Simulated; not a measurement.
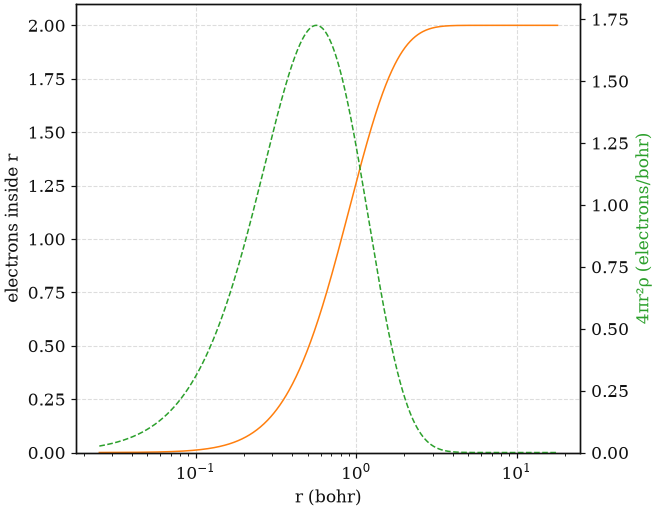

Atomic helium (He) in the configuration 1s2. Method: non-relativistic Kohn-Sham, LB94 model potential, spin-polarised, spherical densities, point nucleus; computed with the in-house radial solver.

The plot shows the number of electrons inside radius r (solid) and the radial density 4πr²ρ (dashed).

Q: Describe it and give its main numbers.

Answer: The count levels off at 2 electrons. Half of them lie within 0.810 bohr, 90 % within 1.70 bohr and 99 % within 2.78 bohr. The radial density has a single maximum, so no shell boundary shows.

The run behind this took 5.7 s (wall time) on one thread (processor not recorded).
